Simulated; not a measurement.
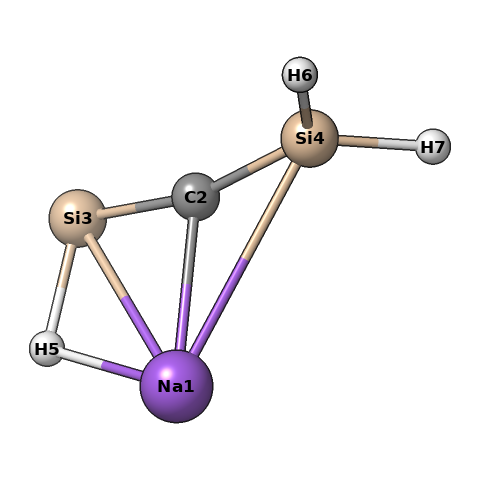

The computed structure is the end point of a PBE0-D4/def2-TZVP optimisation. No frequency run is at hand to confirm it as a minimum.

Estimate the angles Na1–C2–Si3, Na1–Si4–C2, Na1–Si4–H6, Na1–H5–Si3, C2–Na1–Si3, C2–Na1–Si4, C2–Na1–H5, C2–Si4–H6, Si3–Na1–Si4, Si3–Na1–H5, Si4–Na1–H5, H6–Si4–H7.

```csv
angle,degrees
Na1–C2–Si3,90.7
Na1–Si4–C2,44.2
Na1–Si4–H6,113.6
Na1–H5–Si3,102.2
C2–Na1–Si3,36.5
C2–Na1–Si4,30.3
C2–Na1–H5,68.4
C2–Si4–H6,124.4
Si3–Na1–Si4,66.8
Si3–Na1–H5,32.0
Si4–Na1–H5,98.8
H6–Si4–H7,111.1
```

Timing: the PBE0-D4/def2-TZVP run behind this (7 atoms in its input) took 29 s of wall time on 2 threads of Arm Neoverse V1. The host was shared with other jobs. The program was a development build.
